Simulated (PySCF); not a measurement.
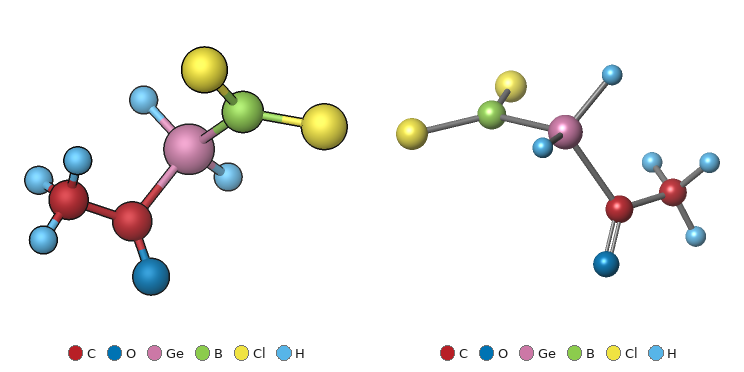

Both panels show the same species.

The computed structure is the end point of a GFN2-xTB optimisation. No frequency run is at hand to confirm it as a minimum.

**What is the molecular formula?**

C2H5BCl2GeO, 12 atoms: 2 carbon, 5 hydrogen, 1 boron, 2 chlorine, 1 germanium and 1 oxygen.

**Which point group does it belong to?**

C1.

**What is its SMILES?**

C[C](=O)[GeH2][B](Cl)Cl

**How many bonds of each kind are drawn?**

3 C–H, 2 B–Cl, 2 Ge–H, 1 C–C, 1 C–O, 1 C–Ge, 1 B–Ge.

The parts below concern this one geometry. Atoms keep their numbers from picture to picture.

Dipole moment

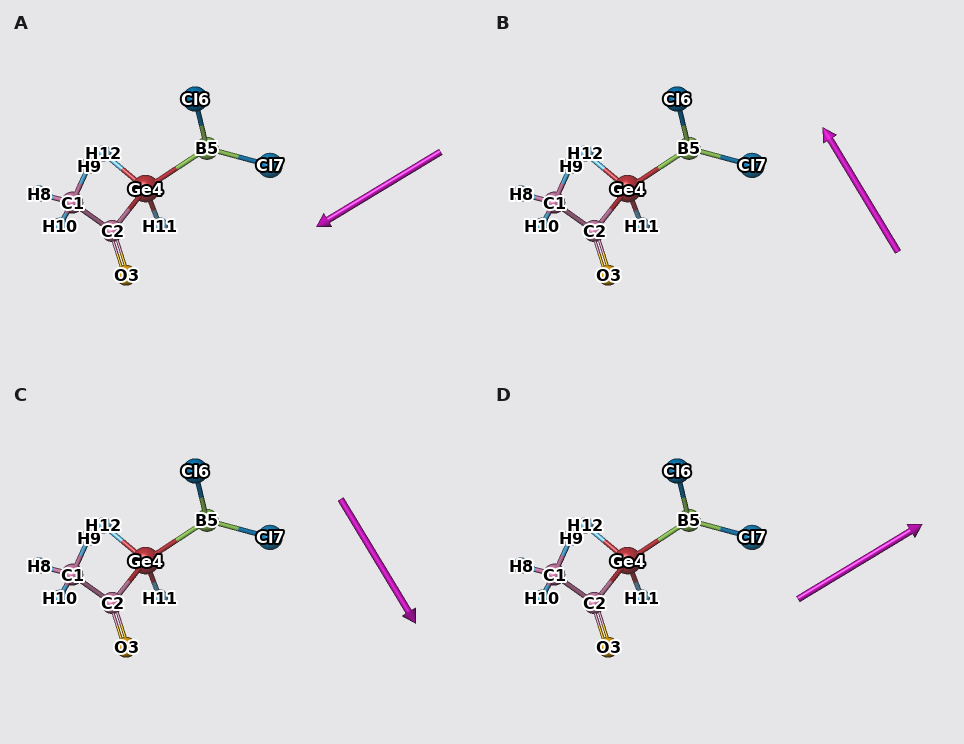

The same molecule four times, each with an arrow. No frequency run is at hand to confirm it as a minimum. Method: B3LYP/pcJ-1 (pcSseg-1 on Ge), gas phase (PySCF 2.14.0).

**Which arrow points along the dipole moment, from the negative to the positive end?**

B. The dipole moment is 2.27 D; it points from the side of O3 to the side of Cl6, H8, H12 (the outermost atoms at the two ends).

Quadrupole coupling

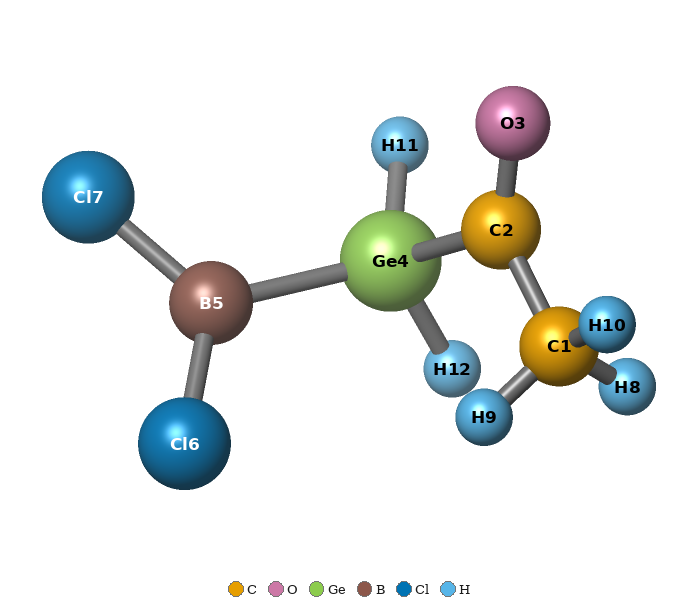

No frequency run is at hand to confirm it as a minimum. Electric field gradients from the ground-state density, B3LYP/pcJ-1 (pcSseg-1 on Ge) (PySCF 2.14.0), non-relativistic apart from any core potentials.

Give the largest field-gradient component, the quadrupole coupling constant and the asymmetry for 17O at O3 (Q = −25.6 mb), 73Ge at Ge4 (Q = −196 mb), 11B at B5 (Q = 40.59 mb), 35Cl at Cl6 (Q = −81.7 mb), 35Cl at Cl7 (Q = −81.7 mb), 2H at H8 (Q = 2.86 mb), 2H at H9 (Q = 2.86 mb).

```csv
atom,V_zz (a.u.),e²qQ/h (MHz),η
O3,−1.920,11.55,0.59
Ge4,0.502,−23.1,0.73
B5,0.336,3.20,0.56
Cl6,1.906,−36.6,0.80
Cl7,1.908,−36.6,0.88
H8,0.299,0.201,0.04
H9,0.296,0.199,0.05
```

Spin–spin coupling

No frequency run is at hand to confirm it as a minimum. Properties computed with B3LYP/pcJ-1 (pcSseg-1 on Ge) indirect spin-spin coupling, non-relativistic, gas phase (PySCF 2.14.0). Isotopes: 11B, 13C, 1H, 17O.

Give the spin–spin coupling constants of these pairs, with the number of bonds between them: C2/B5, B5/H11, B5/H12, C1/B5, O3/B5.

```tsv
pair	bonds apart	J (Hz)
C2, B5	2	4.9
B5, H11	2	10.0
B5, H12	2	7.9
C1, B5	3	1.1
O3, B5	3	−1.6
```

The geometry is semi-empirical. Around B, Ge such bond lengths and angles can be off by a tenth of an ångström or more and by several degrees, and values that hang on the shape move with them.

Timing: the PySCF run behind this (12 atoms in its input) took 51 s (wall time) on one thread (processor not recorded).
